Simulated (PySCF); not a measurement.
# C3H6B2: NMR shifts and electronic excitations at several levels of theory, part 2 of 2

PySCF 2.14.0. Atoms count from 0.

## 8. Nuclear shieldings: PBE0/cc-pVTZ

The job: settings as JSON, then the geometry in Å.

```
{"job": {"kind": "nmr", "xc": "PBE0", "basis": "cc-pVTZ", "pop": true}, "charge": 0, "multiplicity": 1}
B     -1.841667     0.578516     0.328708
C     -1.012259     0.634010    -0.990386
B      0.028147    -0.529384    -0.845138
C      1.363246    -0.327093    -0.150204
C      2.435172    -0.169893     0.410998
H     -1.505914     1.225001     1.293906
H     -2.808226    -0.143610     0.420826
H     -1.656090     0.423452    -1.858128
H     -0.479197     1.594410    -1.066387
H     -0.232897    -1.637221    -1.255267
H      3.380316    -0.032623     0.905957
```

Method: GIAO PBE0/cc-pVTZ NMR shielding, non-relativistic, gas phase.

The program printed:

```text
coarse grid: 9152 points
cycle   1  E = -167.3233739933  dE =  2.713e-01  |g| = 4.180e-01  |ddm| = 6.951e+00
cycle   2  E = -167.3045243197  dE =  1.885e-02  |g| = 4.935e-01  |ddm| = 1.468e+00
cycle   3  E = -167.3616073392  dE = -5.708e-02  |g| = 1.754e-01  |ddm| = 8.331e-01
cycle   4  E = -167.3692461825  dE = -7.639e-03  |g| = 3.923e-02  |ddm| = 2.460e-01
cycle   5  E = -167.3696373501  dE = -3.912e-04  |g| = 7.693e-03  |ddm| = 6.089e-02
cycle   6  E = -167.3696530282  dE = -1.568e-05  |g| = 2.080e-03  |ddm| = 1.547e-02
cycle   7  E = -167.3696541630  dE = -1.135e-06  |g| = 4.672e-04  |ddm| = 4.295e-03
final grid: 88272 points
cycle   8  E = -167.3669999937  dE = -4.875e-05  |g| = 5.861e-03  |ddm| = 1.139e-01
cycle   9  E = -167.3669991444  dE =  8.493e-07  |g| = 6.137e-03  |ddm| = 2.213e-02
cycle  10  E = -167.3670086909  dE = -9.547e-06  |g| = 4.887e-04  |ddm| = 1.086e-02
cycle  11  E = -167.3670087438  dE = -5.283e-08  |g| = 1.894e-04  |ddm| = 1.141e-03
cycle  12  E = -167.3670087512  dE = -7.426e-09  |g| = 9.689e-05  |ddm| = 3.613e-04
cycle  13  E = -167.3670087532  dE = -2.004e-09  |g| = 3.606e-05  |ddm| = 1.466e-04
cycle  14  E = -167.3670087536  dE = -3.480e-10  |g| = 5.865e-06  |ddm| = 5.526e-05
converged SCF energy = -167.3670087536

GIAO shielding tensors (ppm)
atom      isotropic    diamagn.    paramagn.     s11        s22        s33       span
  0 B       17.892     195.904    -178.013    -52.465    -24.937    131.078    183.543
  1 C      124.587     242.088    -117.501     26.829    145.613    201.319    174.491
  2 B       37.463     194.867    -157.404    -36.501     19.165    129.727    166.228
  3 C       88.594     261.200    -172.606    -16.709    -12.029    294.521    311.230
  4 C       51.986     259.280    -207.294     11.529     30.580    113.848    102.319
  5 H       23.593      29.871      -6.278     16.314     26.511     27.952     11.638
  6 H       23.555      29.359      -5.805     16.795     26.820     27.049     10.254
  7 H       26.906      28.440      -1.534     25.294     26.696     28.727      3.433
  8 H       27.236      29.449      -2.213     25.429     26.048     30.232      4.803
  9 H       24.622      29.500      -4.878     21.519     25.215     27.131      5.612
 10 H       26.110      30.014      -3.904     24.359     25.041     28.930      4.571
```

It took 19 s on 1 thread of Arm Neoverse V2, shared host; peak memory 0.88 GiB.

Key values: δ C4 135.3, C3 98.7, C1 62.7, B0 84.9, H5 7.72, H9 6.67 ppm (means over like atoms).

## 9. NMR shieldings: PBE0/aug-cc-pVDZ

The job, as its differences from that of step 8:

```diff
@@ -1,2 +1,2 @@
-{"job": {"kind": "nmr", "xc": "PBE0", "basis": "cc-pVTZ", "pop": true}, "charge": 0, "multiplicity": 1}
+{"job": {"kind": "nmr", "xc": "PBE0", "basis": "aug-cc-pVDZ", "pop": true}, "charge": 0, "multiplicity": 1}
 B     -1.841667     0.578516     0.328708
```

Method: GIAO PBE0/aug-cc-pVDZ NMR shielding, non-relativistic, gas phase.

The program printed:

```text
coarse grid: 9152 points
cycle   1  E = -167.2737747608  dE =  2.979e-01  |g| = 3.847e-01  |ddm| = 1.496e+01
cycle   2  E = -167.2540636122  dE =  1.971e-02  |g| = 4.696e-01  |ddm| = 3.188e+00
cycle   3  E = -167.3084596315  dE = -5.440e-02  |g| = 1.659e-01  |ddm| = 1.053e+00
cycle   4  E = -167.3156513174  dE = -7.192e-03  |g| = 3.067e-02  |ddm| = 3.540e-01
cycle   5  E = -167.3159015683  dE = -2.503e-04  |g| = 6.900e-03  |ddm| = 9.228e-02
cycle   6  E = -167.3159152177  dE = -1.365e-05  |g| = 1.843e-03  |ddm| = 3.277e-02
cycle   7  E = -167.3159162374  dE = -1.020e-06  |g| = 3.566e-04  |ddm| = 7.203e-03
final grid: 88272 points
cycle   8  E = -167.3271050435  dE = -2.153e-05  |g| = 5.835e-03  |ddm| = 1.818e-01
cycle   9  E = -167.3271041871  dE =  8.564e-07  |g| = 6.266e-03  |ddm| = 4.458e-02
cycle  10  E = -167.3271149520  dE = -1.076e-05  |g| = 5.574e-04  |ddm| = 1.686e-02
cycle  11  E = -167.3271150172  dE = -6.517e-08  |g| = 2.918e-04  |ddm| = 3.139e-03
cycle  12  E = -167.3271150377  dE = -2.049e-08  |g| = 1.087e-04  |ddm| = 7.534e-04
cycle  13  E = -167.3271150408  dE = -3.191e-09  |g| = 1.893e-05  |ddm| = 2.784e-04
cycle  14  E = -167.3271150410  dE = -1.115e-10  |g| = 4.575e-06  |ddm| = 7.840e-05
converged SCF energy = -167.3271150410

GIAO shielding tensors (ppm)
atom      isotropic    diamagn.    paramagn.     s11        s22        s33       span
  0 B       27.063     232.459    -205.396    -40.691    -12.468    134.347    175.037
  1 C      135.630     193.981     -58.351     43.392    155.708    207.789    164.398
  2 B       47.141     217.874    -170.733    -24.919     31.330    135.013    159.932
  3 C      103.483     227.947    -124.464      6.099      9.540    294.811    288.712
  4 C       69.435     271.751    -202.316     33.746     52.401    122.157     88.412
  5 H       23.432      29.163      -5.732     16.283     26.277     27.735     11.453
  6 H       23.391      27.269      -3.878     16.738     26.379     27.054     10.316
  7 H       26.917      34.479      -7.562     25.382     26.575     28.794      3.413
  8 H       27.276      31.363      -4.087     25.549     25.922     30.357      4.807
  9 H       24.438      24.574      -0.137     21.485     25.173     26.654      5.169
 10 H       26.063      33.366      -7.303     24.359     24.948     28.881      4.521
```

Run time: 12 s. Hardware: 1 thread of Arm Neoverse V2, shared host; peak memory 0.77 GiB.

This run: δ C4 125.7, C3 91.6, C1 59.5, B0 83.1, H5 7.98, H9 6.96 ppm (means over like atoms).

## 10. Shielding tensors: PBE0/IGLO-III

The job, as its differences from that of step 9:

```diff
@@ -1,2 +1,2 @@
-{"job": {"kind": "nmr", "xc": "PBE0", "basis": "aug-cc-pVDZ", "pop": true}, "charge": 0, "multiplicity": 1}
+{"job": {"kind": "nmr", "xc": "PBE0", "basis": "IGLO-III", "pop": true}, "charge": 0, "multiplicity": 1}
 B     -1.841667     0.578516     0.328708
```

Level: GIAO PBE0/IGLO-III NMR shielding, non-relativistic, gas phase.

The program printed:

```text
coarse grid: 9152 points
cycle   1  E = -167.3295309874  dE =  2.691e-01  |g| = 4.181e-01  |ddm| = 2.120e+00
cycle   2  E = -167.3102606134  dE =  1.927e-02  |g| = 4.925e-01  |ddm| = 5.723e-01
cycle   3  E = -167.3669773002  dE = -5.672e-02  |g| = 1.760e-01  |ddm| = 2.794e-01
cycle   4  E = -167.3745117080  dE = -7.534e-03  |g| = 4.398e-02  |ddm| = 8.089e-02
cycle   5  E = -167.3750012451  dE = -4.895e-04  |g| = 7.621e-03  |ddm| = 2.320e-02
cycle   6  E = -167.3750162868  dE = -1.504e-05  |g| = 2.195e-03  |ddm| = 5.777e-03
cycle   7  E = -167.3750175356  dE = -1.249e-06  |g| = 4.840e-04  |ddm| = 1.495e-03
final grid: 88272 points
cycle   8  E = -167.3745682999  dE = -6.056e-05  |g| = 5.858e-03  |ddm| = 4.706e-02
cycle   9  E = -167.3745674958  dE =  8.041e-07  |g| = 6.100e-03  |ddm| = 7.204e-03
cycle  10  E = -167.3745769381  dE = -9.442e-06  |g| = 4.780e-04  |ddm| = 3.225e-03
cycle  11  E = -167.3745769859  dE = -4.780e-08  |g| = 1.947e-04  |ddm| = 3.906e-04
cycle  12  E = -167.3745769959  dE = -1.002e-08  |g| = 4.302e-05  |ddm| = 1.319e-04
cycle  13  E = -167.3745769963  dE = -4.071e-10  |g| = 2.188e-05  |ddm| = 3.048e-05
converged SCF energy = -167.3745769963

GIAO shielding tensors (ppm)
atom      isotropic    diamagn.    paramagn.     s11        s22        s33       span
  0 B        9.801     192.497    -182.696    -62.818    -34.567    126.786    189.604
  1 C      119.452     248.991    -129.539     18.197    141.570    198.589    180.392
  2 B       29.755     192.482    -162.728    -47.295     11.339    125.220    172.515
  3 C       83.106     255.986    -172.880    -26.251    -20.765    296.335    322.586
  4 C       45.031     269.535    -224.505      2.959     23.017    109.117    106.158
  5 H       23.621      29.930      -6.309     16.458     26.482     27.924     11.465
  6 H       23.587      29.147      -5.559     16.934     26.764     27.064     10.130
  7 H       27.014      27.946      -0.932     25.424     26.785     28.834      3.410
  8 H       27.343      30.024      -2.681     25.563     26.146     30.320      4.757
  9 H       24.625      29.132      -4.507     21.618     25.220     27.038      5.420
 10 H       26.134      31.226      -5.092     24.335     24.995     29.072      4.737
```

Run time: 18 s. Hardware: 1 thread of Arm Neoverse V2, shared host; peak memory 0.89 GiB.

This run: δ C4 138.7, C3 100.7, C1 64.3, B0 90.1, H5 7.77, H9 6.75 ppm (means over like atoms).

## 11. Nuclear shieldings: PBE0/pcSseg-0

The job, as its differences from that of step 10:

```diff
@@ -1,2 +1,2 @@
-{"job": {"kind": "nmr", "xc": "PBE0", "basis": "IGLO-III", "pop": true}, "charge": 0, "multiplicity": 1}
+{"job": {"kind": "nmr", "xc": "PBE0", "basis": "pcSseg-0", "pop": true}, "charge": 0, "multiplicity": 1}
 B     -1.841667     0.578516     0.328708
```

Method: GIAO PBE0/pcSseg-0 NMR shielding, non-relativistic, gas phase.

The program printed:

```text
coarse grid: 9152 points
cycle   1  E = -166.9486303330  dE =  2.254e-01  |g| = 3.053e-01  |ddm| = 3.208e+00
cycle   2  E = -166.9297676309  dE =  1.886e-02  |g| = 4.116e-01  |ddm| = 7.307e-01
cycle   3  E = -166.9701358267  dE = -4.037e-02  |g| = 1.403e-01  |ddm| = 4.600e-01
cycle   4  E = -166.9751963372  dE = -5.061e-03  |g| = 2.671e-02  |ddm| = 1.320e-01
cycle   5  E = -166.9753756368  dE = -1.793e-04  |g| = 6.826e-03  |ddm| = 3.237e-02
cycle   6  E = -166.9753888127  dE = -1.318e-05  |g| = 1.133e-03  |ddm| = 9.613e-03
cycle   7  E = -166.9753892493  dE = -4.366e-07  |g| = 2.147e-04  |ddm| = 1.884e-03
final grid: 88272 points
cycle   8  E = -166.9576006836  dE = -9.482e-06  |g| = 4.026e-03  |ddm| = 1.790e-02
cycle   9  E = -166.9576004851  dE =  1.985e-07  |g| = 4.218e-03  |ddm| = 9.366e-03
cycle  10  E = -166.9576050853  dE = -4.600e-06  |g| = 3.356e-04  |ddm| = 4.601e-03
cycle  11  E = -166.9576051160  dE = -3.067e-08  |g| = 6.973e-05  |ddm| = 4.368e-04
cycle  12  E = -166.9576051161  dE = -1.201e-10  |g| = 7.227e-05  |ddm| = 1.268e-04
cycle  13  E = -166.9576051175  dE = -1.385e-09  |g| = 1.170e-05  |ddm| = 6.627e-05
cycle  14  E = -166.9576051175  dE = -4.042e-11  |g| = 1.224e-06  |ddm| = 1.556e-05
converged SCF energy = -166.9576051175

GIAO shielding tensors (ppm)
atom      isotropic    diamagn.    paramagn.     s11        s22        s33       span
  0 B       11.549     191.309    -179.760    -61.564    -37.011    133.224    194.788
  1 C      124.661     263.697    -139.036     19.613    149.751    204.621    185.008
  2 B       33.504     185.348    -151.844    -44.992     12.803    132.700    177.692
  3 C       88.948     276.586    -187.637    -16.942    -13.585    297.372    314.314
  4 C       46.198     273.622    -227.424      6.069     25.172    107.352    101.283
  5 H       23.927      29.036      -5.109     16.603     26.458     28.720     12.117
  6 H       23.926      28.801      -4.875     17.134     26.383     28.259     11.125
  7 H       28.462      31.331      -2.869     26.639     27.861     30.887      4.248
  8 H       28.666      32.759      -4.093     26.754     27.381     31.862      5.109
  9 H       25.087      27.641      -2.554     22.245     26.408     26.610      4.365
 10 H       27.469      29.410      -1.941     26.092     26.636     29.678      3.586
```

It took 3 s on 1 thread of Arm Neoverse V2, shared host; peak memory 0.39 GiB.

Key values: δ C4 147.3, C3 104.6, C1 68.9, B0 93.3, H5 8.91, H9 7.74 ppm (means over like atoms).

## 12. Ultraviolet spectrum: HF/def2-SVPD

The job, as its differences from that of step 11:

```diff
@@ -1,2 +1,2 @@
-{"job": {"kind": "nmr", "xc": "PBE0", "basis": "pcSseg-0", "pop": true}, "charge": 0, "multiplicity": 1}
+{"job": {"kind": "uv", "xc": "HF", "basis": "def2-SVPD", "ip": true}, "charge": 0, "multiplicity": 1}
 B     -1.841667     0.578516     0.328708
```

Level: TDDFT HF/def2-SVPD, vertical, gas phase, core orbitals frozen in the response.

The program printed:

```text
final grid: 88272 points
cycle   1  E = -166.2015900893  dE =  6.139e-01  |g| = 3.906e-01  |ddm| = 5.536e+00
cycle   2  E = -166.2641345249  dE = -6.254e-02  |g| = 1.182e-01  |ddm| = 1.354e+00
cycle   3  E = -166.2690200153  dE = -4.885e-03  |g| = 6.639e-02  |ddm| = 6.207e-01
cycle   4  E = -166.2702981558  dE = -1.278e-03  |g| = 1.506e-02  |ddm| = 1.774e-01
cycle   5  E = -166.2703961275  dE = -9.797e-05  |g| = 4.002e-03  |ddm| = 4.594e-02
cycle   6  E = -166.2704133168  dE = -1.719e-05  |g| = 1.899e-03  |ddm| = 1.353e-02
cycle   7  E = -166.2704190470  dE = -5.730e-06  |g| = 8.951e-04  |ddm| = 6.403e-03
cycle   8  E = -166.2704205775  dE = -1.531e-06  |g| = 4.232e-04  |ddm| = 3.475e-03
cycle   9  E = -166.2704209391  dE = -3.616e-07  |g| = 1.363e-04  |ddm| = 2.341e-03
cycle  10  E = -166.2704209707  dE = -3.156e-08  |g| = 2.856e-05  |ddm| = 9.294e-04
cycle  11  E = -166.2704209714  dE = -6.777e-10  |g| = 8.747e-06  |ddm| = 1.344e-04
converged SCF energy = -166.2704209714

Static polarisability (au): isotropic 60.100, principal 47.859 53.391 79.050

Singlet excitations
state   eV       nm        f      main configurations
  1   4.2993    288.4   0.00025   H->L 0.66, H->L+4 0.09
  2   5.6117    220.9   0.04807   H-1->L 0.52, H->L+8 0.09
  3   6.3670    194.7   0.00697   H-3->L 0.25, H-2->L 0.16, H-1->L+8 0.13
  4   6.4880    191.1   0.00088   H-2->L 0.45, H-3->L 0.08
  5   6.6110    187.5   0.00602   H-3->L 0.30, H-1->L+8 0.21, H-1->L+7 0.14
  6   7.2588    170.8   0.00272   H-4->L 0.58
  7   7.9610    155.7   0.01706   H-5->L 0.67
  8   8.2196    150.8   0.05306   H->L+1 0.63, H->L+3 0.13
  9   8.5390    145.2   0.44856   H-1->L 0.34, H-1->L+1 0.13, H->L+8 0.10
 10   8.8103    140.7   0.28740   H-1->L+1 0.49, H-1->L+3 0.14

Triplet excitations (Tamm-Dancoff, eV): 3.8050 4.0348 5.0696 5.5416
Vertical ionisation energy (delta-SCF) = 9.2274 eV
```

Wall time 8.2 s (1 thread of Arm Neoverse V2, shared host); peak memory 0.63 GiB.

The orbitals next to the gap, with their largest atomic shares:

```
orbital      eV                      atoms
 HOMO−3  -12.96  C1 33 %, B0 27 %, B2 11 %
 HOMO−2  -12.55  B0 30 %, H5 19 %, C1 17 %
 HOMO−1  -11.24   C3 44 %, C4 39 %, B2 7 %
   HOMO  -10.75   C4 40 %, C3 36 %, B2 8 %
   LUMO    1.08  B2 25 %, B0 19 %, C1 14 %
 LUMO+1    2.12   B2 56 %, C4 13 %, B0 9 %
 LUMO+2    2.25    B0 67 %, H5 8 %, H6 8 %
```

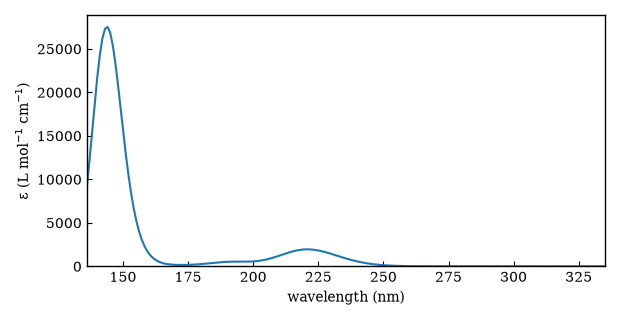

Absorption spectrum: each of the 10 states is a Gaussian band of 0.4 eV half-width at 1/e. Beyond the last state computed it falls off for lack of states.

Further results of this job:

```
           property  computed
  dipole moment (D)      0.84
polarisability (Å³)      8.91
 HOMO–LUMO gap (eV)     11.83
      −ε(HOMO) (eV)     10.75
```

## 13. Comparing the runs: NMR shifts

Shifts (ppm) of some atoms, chosen among heavy atoms and hydrogens apart, means over like atoms, with basis size and wall time:

```
               run     C4     C3    C1    H5    H9    B0    B2  functions   time
       PBE0/6-31G*  124.8   87.6  57.5  8.04  6.95  79.4  63.6         82  4.5 s
PBE0/6-311+G(2d,p)  135.2   98.4  62.5  7.83  6.83  84.8  66.0        171   12 s
     PBE0/def2-SVP  129.5   91.3  58.9  7.89  6.78  82.4  66.5        100  5.4 s
    PBE0/def2-TZVP  135.4   98.9  62.9  7.84  6.82  85.9  66.9        191   14 s
      PBE0/cc-pVDZ  129.6   92.4  60.8  7.99  6.87  83.4  66.9        100  5.8 s
      PBE0/cc-pVTZ  135.3   98.7  62.7  7.72  6.67  84.9  65.3        234   19 s
  PBE0/aug-cc-pVDZ  125.7   91.6  59.5  7.98  6.96  83.1  63.0        169   12 s
     PBE0/IGLO-III  138.7  100.7  64.3  7.77  6.75  90.1  70.2        235   18 s
     PBE0/pcSseg-0  147.3  104.6  68.9  8.91  7.74  93.3  71.4         57    3 s
```

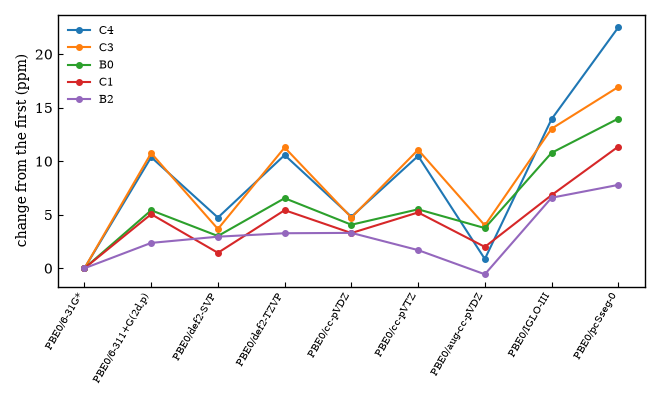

How five of the tabulated atoms move from run to run.

## 14. Results

The summary covers parts 1 to 2.

| quantity | value |
| --- | --- |
| point group | C1 |
| rotational constants (main isotopes) | 13.27, 2.70, 2.48 GHz |
| 13C shifts against TMS (PBE0/6-31G*) | 124.8, 87.6, 57.5 ppm |
| 1H shifts against TMS (PBE0/6-31G*, means over atoms taken as alike) | 8.04, 6.95, 5.02, 4.04 ppm |
| 11B shifts against BF3·OEt2 (PBE0/6-31G*) | 79.4, 63.6 ppm |
| lowest singlet (HF/def2-SVPD) | 4.30 eV (288 nm), f = 0.000 |
| brightest single state of those computed | state 9, 8.54 eV, f = 0.449 |
| lowest triplet | 3.81 eV |
| vertical ionisation energy (ΔSCF) | 9.23 eV |
| range of the shift of C4 | 124.8 to 147.3 ppm |

Single values in the summary come from the first run of each kind that ended normally (PBE0/6-31G*; HF/def2-SVPD), which need not be the best level. Relaxing lowered the energy by 0.289 eV in 8 steps; the close pair that moved most is C3–C4, from 1.169 to 1.220 Å. No frequency check was run at this level, so the end point may be a saddle. At PBE0/6-31G*: The largest span, 281 ppm, is at C3, where the paramagnetic term is -144 ppm. The first singlet state (HOMO→LUMO 0.66, HOMO→LUMO+4 0.09) lies at 4.30 eV and is dark; of the 10 states computed, the strongest absorption comes from state 9 at 8.54 eV (the last state computed is bright too, and its partners may lie past the list). The lowest triplet lies 0.49 eV below the lowest singlet (triplets in Tamm-Dancoff, singlets in full TDDFT). At HF/def2-SVPD, the highest states lie near or above the ionisation energy, where they hang on the basis. The orbital energy would give 10.75 eV for ionisation, ΔSCF gives 9.23 eV. Across the 9 runs the shift of C4 moves most, between 124.8 (PBE0/6-31G*) and 147.3 ppm (PBE0/pcSseg-0).
